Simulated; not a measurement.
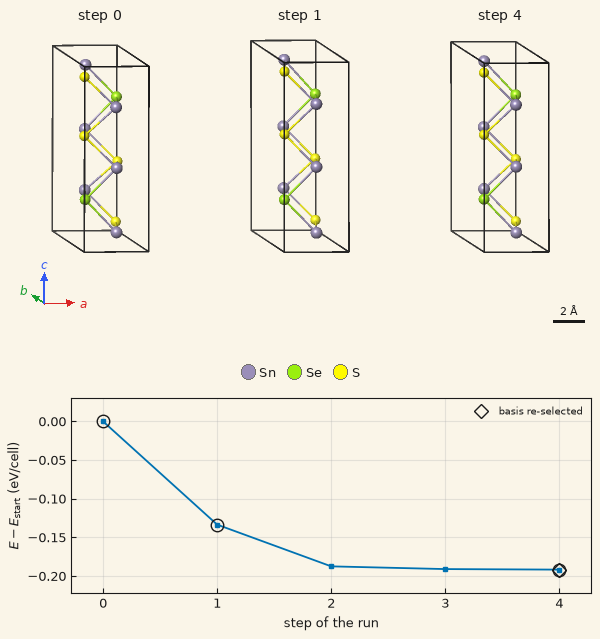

Frames of a relaxation of a crystal of Sn$_{3}$SeS$_{2}$ (a generated structure, set up in P1) (coarse preliminary run), marked on the history of the run. Style: ball-and-stick. Shown: the cell of the calculation, slightly off an axis.

Level of theory: DFT PBE, scalar-relativistic, plane waves, PAW. (plane-wave cutoff 420 eV; k-point mesh 6 × 6 × 2; occupations gaussian; smearing width 0.2 eV; no spin polarisation; cell and atoms relaxed; force threshold 0.025 eV/Å; at most 60 steps)

Q: What happens along the run?

A: Over 3 accepted moves (4 points after the start) the energy falls by 0.192 eV per cell of the calculation. The largest force component goes from 0.39 to 0.024 eV/Å. Pressure: 0.30 GPa at the start and 0.03 GPa at the end. The SCF was repeated once at an unchanged geometry on a basis and grid sized afresh for the cell, which shifted the energy by 0.7 meV per cell of the calculation at most. The largest move relative to the cell is that of a Se atom, 0.12 Å along [−1 −3 0]. By element the largest moves are Se 0.12 Å, S 0.11 Å, Sn 0.07 Å. The volume changes by +1.4 %, with a 4.152 → 4.170 Å (+0.4 %), b 6.342 → 6.329 Å (−0.2 %), c 12.304 → 12.541 Å (+1.9 %), α 90.3° → 90.0°, β 89.7° → 90.0°, γ 107.7° → 109.1°. Some distances before and after: Se–Sn 2.878 → 2.751 Å, S–Sn 2.835 → 2.942 Å, S–Sn 2.811 → 2.907 Å, Se–Sn 2.838 → 2.748 Å. Among the angles between lasting bonds that change: S–Sn–S 89.1° → 85.2°, Sn–Se–Sn 87.3° → 91.2°, Sn–S–Sn 100.2° → 96.4°. The space group, which depends on the tolerance, stays P1 (No. 1). Energy changes below include the shifts from bases selected anew. From step 0 to 1: an S atom moves most (0.19 Å), volume +2.3 %, energy −0.133 eV per cell of the calculation. From step 1 to 4: an S atom moves most (0.09 Å), volume −0.9 %, energy −58.2 meV per cell of the calculation.

```csv
step,"E − E(0), meV/atom","largest force component, eV/Å","pressure, GPa","volume, Å³/atom",note
0,0.00,0.3946,0.30,25.719,
1,-11.12,0.2056,-0.22,26.313,
2,-15.62,0.0651,-0.14,26.159,
3,-15.91,0.0244,0.03,26.067,
4,-15.97,0.0245,0.03,26.067,"same geometry, new basis"
```

Limits of the set-up: without a dispersion correction the spacing of layers or molecules that only dispersion holds together is unreliable.

Timing: the PBE cell relaxation behind this (12 atoms in its input) needed 86 s (wall time) on 4 threads of Intel Xeon 6975P-C (Granite Rapids), with a peak memory of 1.3 GiB. Launch command: `dft run input.yaml --threads 4 --pin off --max-ram 8192MiB --backend cpu --events-out ev --progress --plain --runs-dir out`. The host was shared, so the time is rough. The program was a development build.
